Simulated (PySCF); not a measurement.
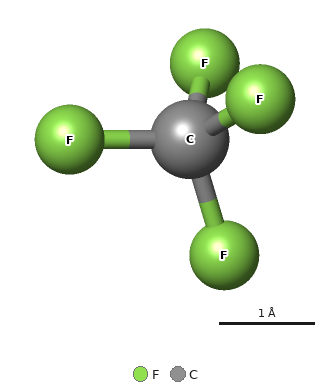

Figure 1. The structure (ball-and-stick view, seen at a tilt). Bond lengths as drawn: C–F 1.32 Å.

# Excited-state calculation, with input and output: CF4

- system: CF4, SMILES FC(F)(F)F
- method: TDDFT CAM-B3LYP/def2-SVPD, vertical, gas phase, core orbitals frozen in the response (PySCF 2.14.0)

The geometry comes from this level: PBE0-D3(BJ)/def2-SVP.

## What the program printed
```
coarse grid: 5432 points
cycle   1  E = -436.8456874798  dE =  1.004e+00  |g| = 1.024e+00  |ddm| = 2.405e+00
cycle   2  E = -436.7921308699  dE =  5.356e-02  |g| = 1.259e+00  |ddm| = 1.588e+00
cycle   3  E = -437.0326173310  dE = -2.405e-01  |g| = 5.168e-02  |ddm| = 8.504e-01
cycle   4  E = -437.0330146827  dE = -3.974e-04  |g| = 1.535e-02  |ddm| = 4.326e-02
cycle   5  E = -437.0330551091  dE = -4.043e-05  |g| = 1.191e-03  |ddm| = 1.150e-02
cycle   6  E = -437.0330555333  dE = -4.242e-07  |g| = 2.393e-04  |ddm| = 1.996e-03
final grid: 57624 points
cycle   7  E = -437.0844483495  dE = -1.793e-05  |g| = 3.167e-03  |ddm| = 2.314e-02
cycle   8  E = -437.0844481687  dE =  1.808e-07  |g| = 3.397e-03  |ddm| = 3.726e-03
cycle   9  E = -437.0844498054  dE = -1.637e-06  |g| = 2.054e-04  |ddm| = 1.944e-03
cycle  10  E = -437.0844498124  dE = -6.938e-09  |g| = 7.490e-05  |ddm| = 2.276e-04
cycle  11  E = -437.0844498133  dE = -9.074e-10  |g| = 2.036e-05  |ddm| = 5.916e-05
```

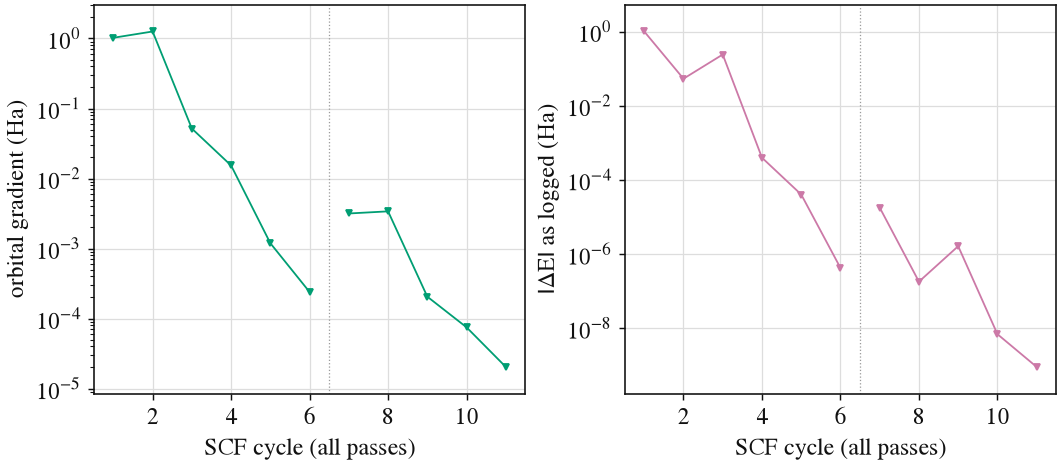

Figure 2. Convergence of the self-consistent field: orbital gradient and size of the energy change against the SCF cycle. The dotted line marks the change from a coarse to the final integration grid. The first 6 cycles use a coarse grid, the final grid takes over at cycle 7, and the field converges after 11 cycles in all.

```
converged SCF energy = -437.0844498133

Static polarisability (au): isotropic 18.823, principal 18.814 18.826 18.829

Singlet excitations
state   eV       nm        f      main configurations
  1  12.2235    101.4   0.00000   H->L 0.93
  2  12.2251    101.4   0.00000   H-1->L 0.94
  3  12.2267    101.4   0.00000   H-2->L 0.93
  4  13.4383     92.3   0.13908   H-3->L 0.73
  5  13.4411     92.2   0.13931   H-4->L 0.73
  6  13.4420     92.2   0.13923   H-5->L 0.74
```

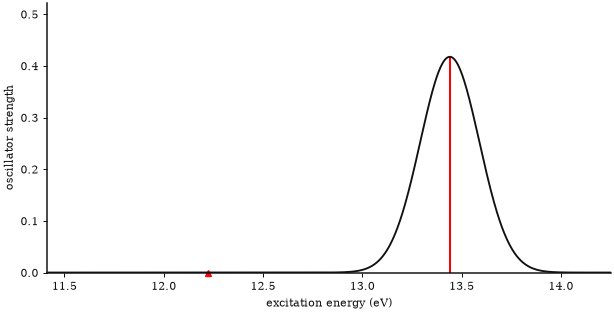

Figure 3. Computed excitations as sticks (degenerate states added up, dark ones marked on the axis), with a Gaussian envelope of 0.35 eV full width at half maximum, scaled to the tallest. Of the 6 states the lowest lies at 12.23 eV (f = 0.000); the strongest line is at 13.44 eV, or 92 nm (f = 0.418, summed over 3 states that lie within 0.004 eV).

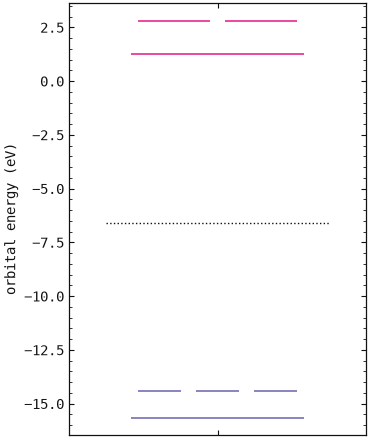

Figure 4. Orbital energies near the frontier; the dotted line parts filled from empty levels, and levels within 0.02 eV of each other stand side by side. Highest filled −14.40 eV, lowest empty 1.24 eV, 15.64 eV apart.

The run was set up as follows.

## Input file
```
{"job": {"kind": "uv", "xc": "CAM-B3LYP", "basis": "def2-SVPD", "dynamic": true, "nstates": 6, "ntriplets": 0}, "charge": 0, "multiplicity": 1}
F      0.421571     1.044814    -0.621528
C      0.031473    -0.038953     0.014811
F     -0.424402    -0.915419    -0.853590
F      1.050028    -0.557681     0.665961
F     -0.922351     0.271966     0.866232
```

The first line tells a small driver script what to run in PySCF; the rest is the geometry in Å.

## Results in brief

- outcome: converged
- total energy: −437.084450 hartree
- HOMO: −14.40 eV
- LUMO: 1.24 eV
- dipole moment: 0.00 D
- mean polarisability: 18.82 a.u.
- lowest excitation: 12.22 eV
- hardware: 1 CPU thread, shared host
- wall time: 17 s
- peak memory: 0.49 GiB
